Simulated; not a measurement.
## Geometry relaxation, with input and output: CH$_{11}$NSi$_{2}$ (part 1 of 2)

System: CH$_{11}$NSi$_{2}$.
Method: UKS CAM-B3LYP-D4/STO-3G.

The input holds or restrains some coordinates. It belongs to a series of runs on one base structure; here: pulled along the bonds that form and break, towards end B. Figures and captions count atoms from 1; the log counts them from 0 in places.

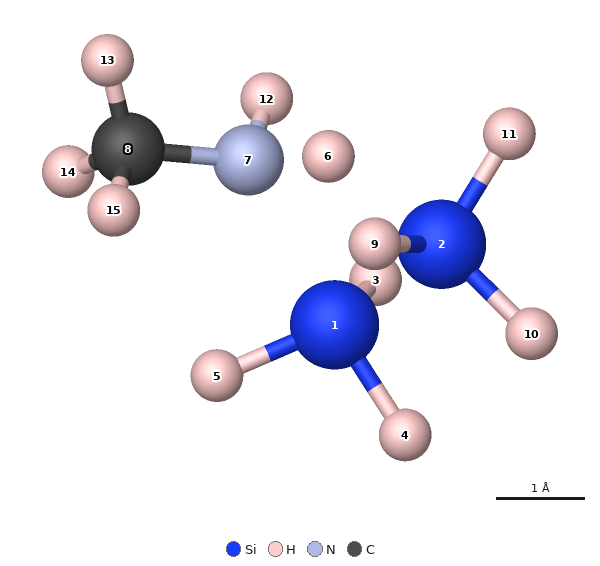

Figure 1. The structure as given in the input (ball-and-stick view, seen at a tilt; atoms are numbered from 1 in the order of the input).

**The input**
```yaml
crystal:
  periodic: [false, false, false]
  atoms:
    - { symbol: Si, position_ang: [-1.2643, 0.1367, -0.7494] }
    - { symbol: Si, position_ang: [0.2517, -1.967, -0.656] }
    - { symbol: H, position_ang: [-1.0462, 1.0356, -1.8858] }
    - { symbol: H, position_ang: [-2.384, -0.6851, -1.296] }
    - { symbol: H, position_ang: [-1.9218, 0.6554, 0.4512] }
    - { symbol: H, position_ang: [0.8727, -0.2677, -0.1621] }
    - { symbol: "N", position_ang: [0.5094, 0.9981, 0.0569] }
    - { symbol: C, position_ang: [0.6144, 1.4327, 1.4317] }
    - { symbol: H, position_ang: [0.5001, -2.5486, 0.6739] }
    - { symbol: H, position_ang: [-0.5892, -2.9515, -1.332] }
    - { symbol: H, position_ang: [1.5426, -2.093, -1.3634] }
    - { symbol: H, position_ang: [1.0282, 1.6228, -0.5533] }
    - { symbol: H, position_ang: [1.6531, 1.5479, 1.7535] }
    - { symbol: H, position_ang: [0.1038, 2.3898, 1.5625] }
    - { symbol: H, position_ang: [0.1295, 0.6938, 2.0683] }
magnetization:
  spin_polarized: true
basis:
  gaussian: { orbitals: STO-3G }
hamiltonian:
  xc: cam_b3lyp
  dispersion: d4
relax:
  f_tol: 0.15
  max_steps: 25
  restrain:
    - { distance: [0, 6], at: 1.82, k: 30.0 }
    - { distance: [5, 1], at: 1.42, k: 30.0 }
    - { distance: [0, 1], at: 3.52, k: 30.0 }
    - { distance: [5, 6], at: 2.32, k: 30.0 }
```

Launch command:
```bash
dft run input.yaml --threads 1 --pin off --max-ram 2048MiB --backend cpu --events-out ev --progress --plain --runs-dir out
```

**The program's output**
```
The last accepted step is kept in [file] (removed where the run ends without a failure and the disk answers)
Engine: dft, aarch64-unknown-linux-gnu
Functional definition: CAM-B3LYP
  parameter alpha = 0.19
  parameter beta = 0.46
  parameter omega = 0.33/bohr
  parameter ac = 0.81
  exchange = (1 - alpha - beta)*b88_x + beta*b88_x_sr(omega) + alpha*exact_x + beta*exact_x_lr(omega)
  correlation = (1 - ac)*vwn5_c + ac*lyp_c
538 factors; integrals over basis functions are off by at most 1.4e-5 eV
242 factors; integrals over basis functions are off by at most 5.9e-7 eV
mean field evaluation 1: about -18238.5868 eV, gradient 1.3e1 eV
mean field evaluation 2: about -18239.3640 eV, gradient 8.8e0 eV
mean field evaluation 4: about -18239.8329 eV, gradient 3.2e-1 eV
mean field evaluation 8: about -18239.7797 eV, gradient 1.4e-2 eV
mean field -18239.77972333 eV, -670.2995414655 hartree, gradient 4.1e-5 eV, S^2 0.000000; 0 other end points of the search recorded, 0 dependent functions left out
the calculation of the forces begins
reference -18239.77982923 eV, -670.2995453572 hartree; 26, 26 occupied and 13, 13 virtual orbitals, 538 factors
relax step   1: F+E_penalty+E_count = -18240.05185536 eV  Δ(F+E_penalty+E_count) = +0.000e0 eV  max|allowed force component| = 6.823e0 eV/Å  E_restraint = 31.95134815 eV  max|allowed force component, restraints' pulls added| = 3.514e1 eV/Å  Δτ_max = 0.0000 Å  (25 SCF iters, accepted)
  distance Si 0 - N 6 = 2.1303 Å
  distance H 5 - Si 1 = 1.8754 Å
  distance Si 0 - Si 1 = 2.5947 Å
  distance H 5 - N 6 = 1.3350 Å
these checks for a lower state are left out or cut short: starts, cluster_reference, orbital_swaps, neighbouring_geometries, increment
538 factors; integrals over basis functions are off by at most 1.4e-5 eV
242 factors; integrals over basis functions are off by at most 6.1e-7 eV
mean field evaluation 16: about -18238.0823 eV, gradient 1.5e0 eV
mean field -18238.06851335 eV, -670.2366556587 hartree, gradient 2.7e-5 eV, S^2 0.000000; 0 other end points of the search recorded, 0 dependent functions left out
[... from here on the field's lines of each further geometry are left out, up to the last ...]
relax step   2: F+E_penalty+E_count = -18238.33893327 eV  Δ(F+E_penalty+E_count) = +1.713e0 eV  max|allowed force component| = 6.036e0 eV/Å  E_restraint = 16.17588986 eV  max|allowed force component, restraints' pulls added| = 2.609e1 eV/Å  Δτ_max = 0.1949 Å  (35 SCF iters, accepted)
relax step   3: F+E_penalty+E_count = -18237.96832568 eV  Δ(F+E_penalty+E_count) = +3.706e-1 eV  max|allowed force component| = 3.135e0 eV/Å  E_restraint = 6.51707439 eV  max|allowed force component, restraints' pulls added| = 1.678e1 eV/Å  Δτ_max = 0.1949 Å  (39 SCF iters, accepted)
relax step   4: F+E_penalty+E_count = -18238.94802155 eV  Δ(F+E_penalty+E_count) = -9.797e-1 eV  max|allowed force component| = 2.740e0 eV/Å  E_restraint = 0.80506018 eV  max|allowed force component, restraints' pulls added| = 4.615e0 eV/Å  Δτ_max = 0.1948 Å  (31 SCF iters, accepted)
relax step   5: F+E_penalty+E_count = -18240.74890793 eV  Δ(F+E_penalty+E_count) = -1.801e0 eV  max|allowed force component| = 1.766e0 eV/Å  E_restraint = 0.04995656 eV  max|allowed force component, restraints' pulls added| = 1.858e0 eV/Å  Δτ_max = 0.1938 Å  (26 SCF iters, accepted)
relax step   6: F+E_penalty+E_count = -18241.66973649 eV  Δ(F+E_penalty+E_count) = -9.208e-1 eV  max|allowed force component| = 1.383e0 eV/Å  E_restraint = 0.03569786 eV  max|allowed force component, restraints' pulls added| = 1.792e0 eV/Å  Δτ_max = 0.2000 Å  (26 SCF iters, accepted)
relax step   7: F+E_penalty+E_count = -18242.39444996 eV  Δ(F+E_penalty+E_count) = -7.247e-1 eV  max|allowed force component| = 1.300e0 eV/Å  E_restraint = 0.03849464 eV  max|allowed force component, restraints' pulls added| = 1.359e0 eV/Å  Δτ_max = 0.1946 Å  (25 SCF iters, accepted)
relax step   8: F+E_penalty+E_count = -18242.70297711 eV  Δ(F+E_penalty+E_count) = -3.085e-1 eV  max|allowed force component| = 1.183e0 eV/Å  E_restraint = 0.04506934 eV  max|allowed force component, restraints' pulls added| = 6.319e-1 eV/Å  Δτ_max = 0.2000 Å  (25 SCF iters, accepted)
relax step   9: F+E_penalty+E_count = -18242.83991472 eV  Δ(F+E_penalty+E_count) = -1.369e-1 eV  max|allowed force component| = 1.077e0 eV/Å  E_restraint = 0.05055380 eV  max|allowed force component, restraints' pulls added| = 4.437e-1 eV/Å  Δτ_max = 0.1936 Å  (24 SCF iters, accepted)
relax step  10: F+E_penalty+E_count = -18242.91485297 eV  Δ(F+E_penalty+E_count) = -7.494e-2 eV  max|allowed force component| = 9.503e-1 eV/Å  E_restraint = 0.04781476 eV  max|allowed force component, restraints' pulls added| = 3.702e-1 eV/Å  Δτ_max = 0.2000 Å  (24 SCF iters, accepted)
relax step  11: F+E_penalty+E_count = -18242.95747624 eV  Δ(F+E_penalty+E_count) = -4.262e-2 eV  max|allowed force component| = 8.303e-1 eV/Å  E_restraint = 0.03784925 eV  max|allowed force component, restraints' pulls added| = 5.824e-1 eV/Å  Δτ_max = 0.1936 Å  (24 SCF iters, accepted)
relax step  12: F+E_penalty+E_count = -18242.98877249 eV  Δ(F+E_penalty+E_count) = -3.130e-2 eV  max|allowed force component| = 9.740e-1 eV/Å  E_restraint = 0.02967839 eV  max|allowed force component, restraints' pulls added| = 6.490e-1 eV/Å  Δτ_max = 0.1659 Å  (25 SCF iters, accepted)
relax step  13: F+E_penalty+E_count = -18243.02661014 eV  Δ(F+E_penalty+E_count) = -3.784e-2 eV  max|allowed force component| = 1.069e0 eV/Å  E_restraint = 0.02338989 eV  max|allowed force component, restraints' pulls added| = 8.784e-1 eV/Å  Δτ_max = 0.1679 Å  (25 SCF iters, accepted)
relax step  14: F+E_penalty+E_count = -18243.07140661 eV  Δ(F+E_penalty+E_count) = -4.480e-2 eV  max|allowed force component| = 7.052e-1 eV/Å  E_restraint = 0.01119664 eV  max|allowed force component, restraints' pulls added| = 6.281e-1 eV/Å  Δτ_max = 0.2000 Å  (24 SCF iters, accepted)
relax step  15: F+E_penalty+E_count = -18243.08751681 eV  Δ(F+E_penalty+E_count) = -1.611e-2 eV  max|allowed force component| = 6.895e-1 eV/Å  E_restraint = 0.01215962 eV  max|allowed force component, restraints' pulls added| = 5.941e-1 eV/Å  Δτ_max = 0.2000 Å  (23 SCF iters, accepted)
relax step  16: F+E_penalty+E_count = -18243.10355620 eV  Δ(F+E_penalty+E_count) = -1.604e-2 eV  max|allowed force component| = 5.545e-1 eV/Å  E_restraint = 0.01327999 eV  max|allowed force component, restraints' pulls added| = 2.092e-1 eV/Å  Δτ_max = 0.1742 Å  (24 SCF iters, accepted)
the calculation of the forces begins
reference -18242.85612109 eV, -670.4125969981 hartree; 26, 26 occupied and 13, 13 virtual orbitals, 541 factors
relax step  17: F+E_penalty+E_count = -18243.11351548 eV  Δ(F+E_penalty+E_count) = -9.959e-3 eV  max|allowed force component| = 6.138e-1 eV/Å  E_restraint = 0.01036522 eV  max|allowed force component, restraints' pulls added| = 8.400e-2 eV/Å  Δτ_max = 0.0571 Å  (24 SCF iters, accepted)
```

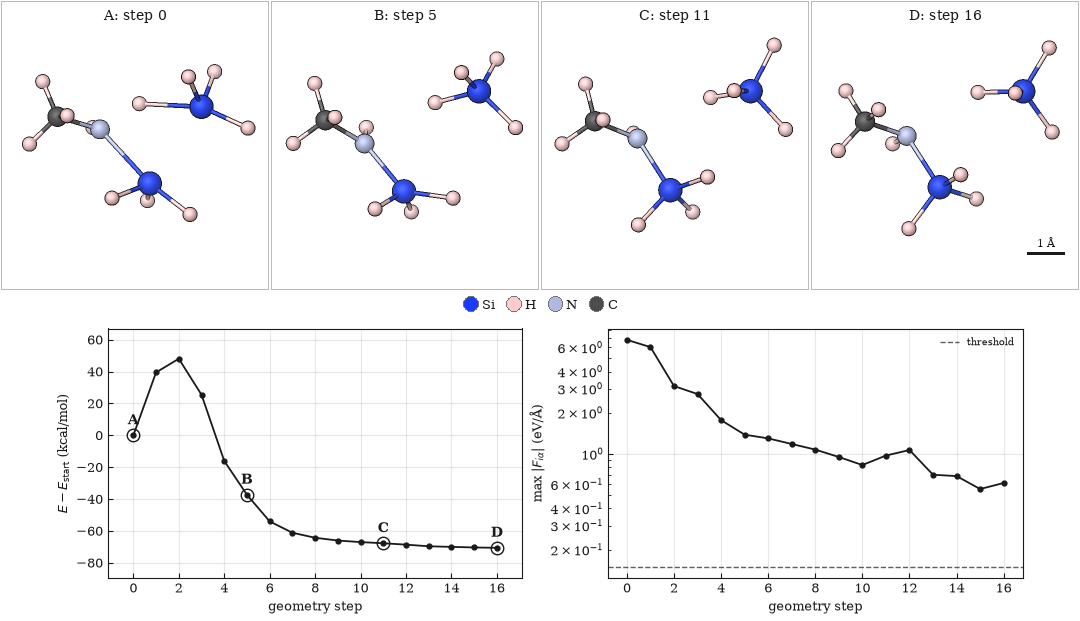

Figure 2. Frames of the restrained relaxation (ball-and-stick view, seen on its broad side) above the curves, on which the letters mark them (the first geometry is step 0 here and step 1 in the log).

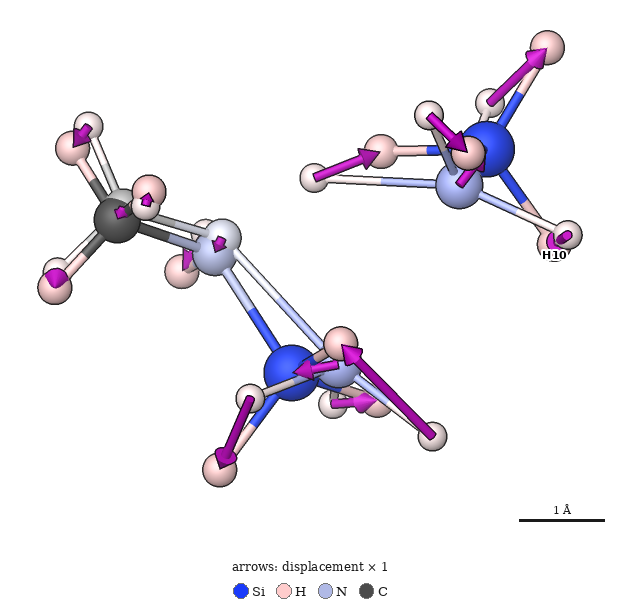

Figure 3. Start (faint) and end (solid) with the displacements as pink arrows, at true length (ball-and-stick view, seen on its broad side). The two geometries are laid on each other by the best rigid fit. The energy falls by 70.6 kcal/mol in 16 geometry steps. The largest force component goes from 6.8 to 0.61 eV/Å. The atom that moves furthest after the best rigid fit is H4 (1.71 Å). By element the largest moves are H 1.71 Å, Si 0.57 Å, N 0.21 Å, C 0.16 Å. Distances before and after: Si2–H6 1.875 → 1.429 Å, Si1–N7 2.130 → 1.798 Å, Si1–H4 1.493 → 1.436 Å, N7–C8 1.446 → 1.497 Å. New bonds form: Si2–H6 (1.88 → 1.43 Å). Among the angles that change: H4–Si1–N7 170.3° → 108.7°, H6–Si2–H10 157.4° → 110.2°, H5–Si1–N7 85.4° → 111.9°. (Atoms are counted from 1 in the order of the input.)

```
  distance Si 0 - N 6 = 1.7979 Å
  distance H 5 - Si 1 = 1.4292 Å
  distance Si 0 - Si 1 = 3.5307 Å
  distance H 5 - N 6 = 2.3220 Å
541 factors; integrals over basis functions are off by at most 4.6e-5 eV
242 factors; integrals over basis functions are off by at most 6.5e-7 eV
mean field -18242.85601381 eV, -670.4125930555 hartree, gradient 1.1e-5 eV, S^2 0.000000; 1 other end points of the search recorded, 0 dependent functions left out
the calculation of the forces begins
reference -18242.85612109 eV, -670.4125969981 hartree; 26, 26 occupied and 13, 13 virtual orbitals, 541 factors
Total energy: -18243.11362276 eV, -670.4220600100 hartree
Atom 0 at    -1.289434     0.627143    -0.433254 Å, force     0.436167     0.434781     0.185422 eV/Å
Atom 1 at     0.654890    -2.285583    -0.881822 Å, force     0.078626    -0.512615    -0.084919 eV/Å
Atom 2 at    -1.310189     0.414329    -1.854227 Å, force    -0.014743    -0.005493    -0.005305 eV/Å
Atom 3 at    -1.594857    -0.584145     0.275314 Å, force     0.011744    -0.002527     0.010340 eV/Å
Atom 4 at    -2.283407     1.617581    -0.090108 Å, force    -0.014524    -0.013928    -0.010926 eV/Å
Atom 5 at     1.092065    -0.941472    -0.669717 Å, force     0.090228     0.209064     0.038473 eV/Å
Atom 6 at     0.368841     1.154991     0.018404 Å, force    -0.613824    -0.122432    -0.064597 eV/Å
Atom 7 at     0.516266     1.503516     1.467134 Å, force     0.063957    -0.033626    -0.070713 eV/Å
Atom 8 at     0.041356    -2.798412     0.311960 Å, force     0.004649    -0.000892    -0.001134 eV/Å
Atom 9 at    -0.302807    -2.332249    -1.951990 Å, force    -0.002706     0.008464     0.004324 eV/Å
Atom 10 at     1.768402    -3.127271    -1.225643 Å, force    -0.000725     0.003190    -0.001663 eV/Å
Atom 11 at     0.628569     2.011024    -0.526810 Å, force     0.018740     0.019533    -0.012665 eV/Å
Atom 12 at     1.544515     1.851403     1.658759 Å, force    -0.044388    -0.018711     0.006685 eV/Å
Atom 13 at    -0.178993     2.287037     1.826204 Å, force    -0.009297     0.045754     0.015351 eV/Å
Atom 14 at     0.344782     0.602007     2.075795 Å, force    -0.003906    -0.010564    -0.008671 eV/Å
Dipole moment:    -0.150220     0.276638     0.044962 e Å
```

**Trajectory as extended XYZ (Å, eV, eV/Å), 17 frames, from step=1 to step=17**
```
15
Properties=species:S:1:pos:R:3:forces:R:3 step=1 energy=-18240.05186
Si   -1.2643    0.1367   -0.7494   -0.4064  -1.5737  -0.5743
Si    0.2517   -1.9670   -0.6560   -0.8090   0.2294  -0.0898
H    -1.0462    1.0356   -1.8858   -0.1529  -0.1781   0.5435
H    -2.3840   -0.6851   -1.2960    0.7284   0.3617   0.3246
H    -1.9218    0.6554    0.4512    0.2355  -0.0269  -0.4611
H     0.8727   -0.2677   -0.1621   -0.6093   5.2560   1.1434
N     0.5094    0.9981    0.0569    0.0798  -6.8231  -1.7843
C     0.6144    1.4327    1.4317    0.3709   0.4627   1.4460
H     0.5001   -2.5486    0.6739   -0.1304   0.3486  -0.6238
H    -0.5892   -2.9515   -1.3320    0.2424   0.3153   0.2101
H     1.5426   -2.0930   -1.3634   -0.6422   0.2329   0.3613
H     1.0282    1.6228   -0.5533    1.1543   1.2303  -1.1498
H     1.6531    1.5479    1.7535    0.3646   0.0751   0.2388
H     0.1038    2.3898    1.5625   -0.2077   0.3559   0.0788
H     0.1295    0.6938    2.0683   -0.2181  -0.2662   0.3367
15
Properties=species:S:1:pos:R:3:forces:R:3 step=2 energy=-18238.33893
Si   -1.3223    0.2822   -0.7412    1.2475  -1.7516  -0.0959
Si    0.3622   -2.0373   -0.6334   -1.5506   1.6731  -0.0112
H    -1.0470    1.0473   -1.8922   -0.5297   1.0434  -0.6476
H    -2.3729   -0.6755   -1.2902    1.5077   0.3693   0.6447
H    -1.9290    0.6653    0.4612   -1.1197   0.9223   0.6448
H     0.8811   -0.4581   -0.2025   -2.1251   2.3161  -0.0227
N     0.4183    1.0619    0.0419    1.2872  -6.0358  -1.5888
C     0.6123    1.4385    1.4395   -0.8036   0.8543   0.4030
H     0.5037   -2.5524    0.6810    0.3691  -0.7115   0.3642
H    -0.5820   -2.9462   -1.3272    0.4619   0.8401   0.3767
H     1.5552   -2.0941   -1.3683    1.1107  -0.8690  -0.4709
H     1.0340    1.6338   -0.5609    0.1083   1.0047  -0.5920
H     1.6566    1.5477    1.7534    0.2863  -0.0489  -0.1908
H     0.1025    2.3947    1.5676   -0.1102   0.5918   0.8561
H     0.1273    0.6921    2.0714   -0.1400  -0.1984   0.3304
15
Properties=species:S:1:pos:R:3:forces:R:3 step=3 energy=-18237.96833
Si   -1.3454    0.4084   -0.7247    2.4067   0.0420   0.5509
Si    0.4474   -2.0930   -0.6161   -0.5837   1.0599   0.2639
H    -1.0568    1.0682   -1.9070   -0.7755   1.5986  -1.4452
H    -2.3459   -0.6694   -1.2786    2.5902   0.4520   1.0725
H    -1.9515    0.6832    0.4747   -1.9609   1.2785   1.3250
H     0.8843   -0.6486   -0.2433   -2.5427  -0.4786  -0.7697
N     0.3441    1.1298    0.0254   -0.5361  -3.1345  -1.4782
C     0.5991    1.4500    1.4396   -1.1434   0.0292  -0.4197
H     0.5118   -2.5687    0.6908    0.5158  -1.3750   0.9786
H    -0.5758   -2.9326   -1.3222    0.5055   1.5586   0.5181
H     1.5791   -2.1137   -1.3787    2.1596  -1.6895  -1.1728
H     1.0271    1.6440   -0.5638   -0.4803   0.0118  -0.5868
H     1.6559    1.5461    1.7463    0.0200  -0.1528  -0.4633
H     0.1007    2.4050    1.5839   -0.1038   0.8235   1.3132
H     0.1260    0.6912    2.0735   -0.0716  -0.0236   0.3133
```

The CAM-B3LYP-D4/STO-3G relaxation behind this (15 atoms in its input) needed 72 s on one thread of Arm Neoverse V2. The host was shared, and the program was a development build.
